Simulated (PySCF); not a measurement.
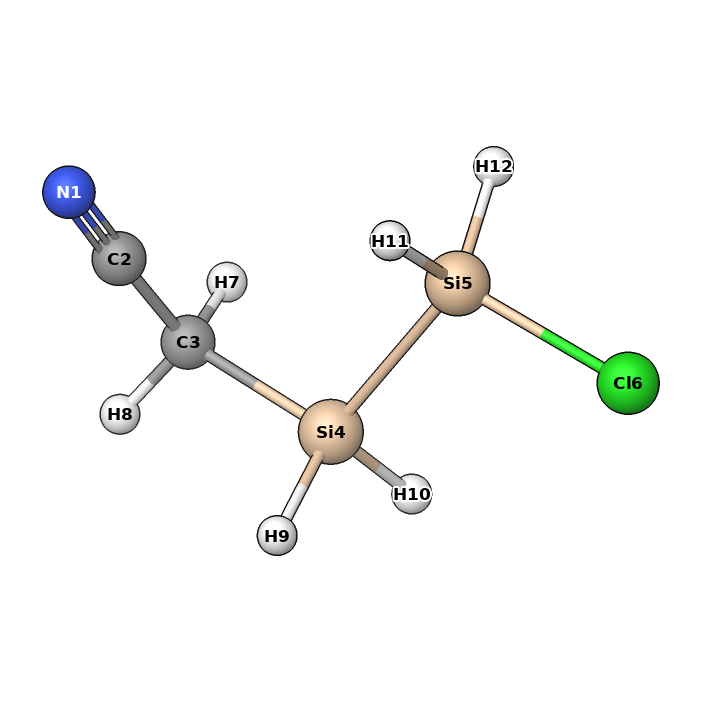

Numbered structure. The computed structure is the end point of a PBE0-D3(BJ)/def2-SVP optimisation. No frequency run is at hand to confirm it as a minimum.

Which atoms are bonded, and how long are the bonds?

```json
{"bond": "N1–C2", "length (Å)": "1.159", "order": "triple"}
{"bond": "C2–C3", "length (Å)": "1.448", "order": "single"}
{"bond": "C3–Si4", "length (Å)": "1.917", "order": "single"}
{"bond": "C3–H7", "length (Å)": "1.102", "order": "single"}
{"bond": "C3–H8", "length (Å)": "1.102", "order": "single"}
{"bond": "Si4–Si5", "length (Å)": "2.344", "order": "single"}
{"bond": "Si4–H9", "length (Å)": "1.493", "order": "single"}
{"bond": "Si4–H10", "length (Å)": "1.493", "order": "single"}
{"bond": "Si5–Cl6", "length (Å)": "2.079", "order": "single"}
{"bond": "Si5–H11", "length (Å)": "1.489", "order": "single"}
{"bond": "Si5–H12", "length (Å)": "1.492", "order": "single"}
```

Run time: the PBE0-D3(BJ)/def2-SVP geometry optimisation behind this (12 atoms in its input) took 2.8 min on one thread of Arm Neoverse V1, with a peak memory of 0.53 GiB. The host was shared with other jobs, which can slow a run.
